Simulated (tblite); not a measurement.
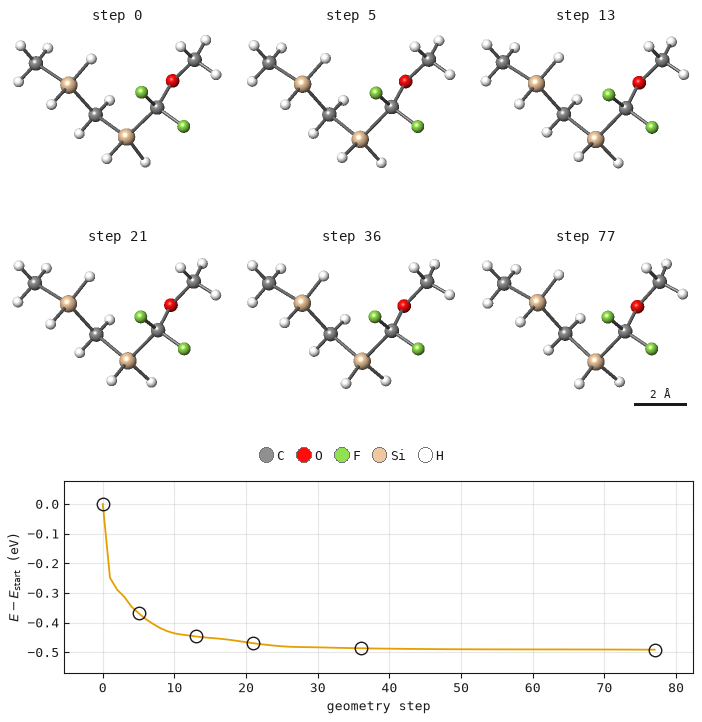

Frames of a relaxation of C4H12F2OSi2, marked on the history of the run. Style: ball-and-stick. Shown at a tilt.

Theory: GFN2-xTB geometry optimisation, gas phase in tblite. 

Describe the path.

Answer. Over 77 geometry steps the energy falls by 0.491 eV. An H atom moves most after the best rigid fit: 0.38 Å. By element the largest moves are H 0.38 Å, O 0.23 Å, F 0.21 Å, Si 0.18 Å, C 0.15 Å. Some distances before and after: C–O 1.430 → 1.344 Å, C–Si 1.853 → 1.934 Å, C–Si 1.849 → 1.901 Å, H–Si 1.499 → 1.464 Å. Bond angles that change, for instance: O–C–Si 117.9° → 109.1°, C–Si–H 105.6° → 114.2°, Si–C–Si 108.4° → 116.1°. From step 0 to 5: a Si atom moves most (0.12 Å), energy −0.368 eV. From step 5 to 13: an H atom moves most (0.12 Å), energy −0.078 eV. From step 13 to 21: an H atom moves most (0.13 Å), energy −0.023 eV. From step 21 to 36: an H atom moves most (0.12 Å), energy −0.017 eV. From step 36 to 77: an H atom moves most (0.09 Å), energy −0.005 eV.

```json
{"step": "0", "E − E(0), eV": "0.0000"}
{"step": "1", "E − E(0), eV": "-0.2484"}
{"step": "2", "E − E(0), eV": "-0.2887"}
{"step": "3", "E − E(0), eV": "-0.3128"}
{"step": "4", "E − E(0), eV": "-0.3460"}
{"step": "5", "E − E(0), eV": "-0.3682"}
{"step": "6", "E − E(0), eV": "-0.3880"}
{"step": "7", "E − E(0), eV": "-0.4040"}
{"step": "8", "E − E(0), eV": "-0.4182"}
{"step": "9", "E − E(0), eV": "-0.4288"}
{"step": "10", "E − E(0), eV": "-0.4361"}
{"step": "14", "E − E(0), eV": "-0.4494"}
{"step": "17", "E − E(0), eV": "-0.4559"}
{"step": "21", "E − E(0), eV": "-0.4694"}
{"step": "24", "E − E(0), eV": "-0.4777"}
{"step": "28", "E − E(0), eV": "-0.4825"}
{"step": "31", "E − E(0), eV": "-0.4838"}
{"step": "35", "E − E(0), eV": "-0.4860"}
{"step": "38", "E − E(0), eV": "-0.4872"}
{"step": "42", "E − E(0), eV": "-0.4884"}
{"step": "45", "E − E(0), eV": "-0.4890"}
{"step": "49", "E − E(0), eV": "-0.4897"}
{"step": "52", "E − E(0), eV": "-0.4899"}
{"step": "56", "E − E(0), eV": "-0.4902"}
{"step": "59", "E − E(0), eV": "-0.4903"}
{"step": "63", "E − E(0), eV": "-0.4904"}
{"step": "66", "E − E(0), eV": "-0.4905"}
{"step": "70", "E − E(0), eV": "-0.4907"}
{"step": "73", "E − E(0), eV": "-0.4909"}
{"step": "77", "E − E(0), eV": "-0.4912"}
```

Cost: the GFN2-xTB geometry optimisation behind this (21 atoms in its input) took 0.64 s on one thread of Arm Neoverse V2, with a peak memory of 0.18 GiB. The host was shared, so the time is rough.
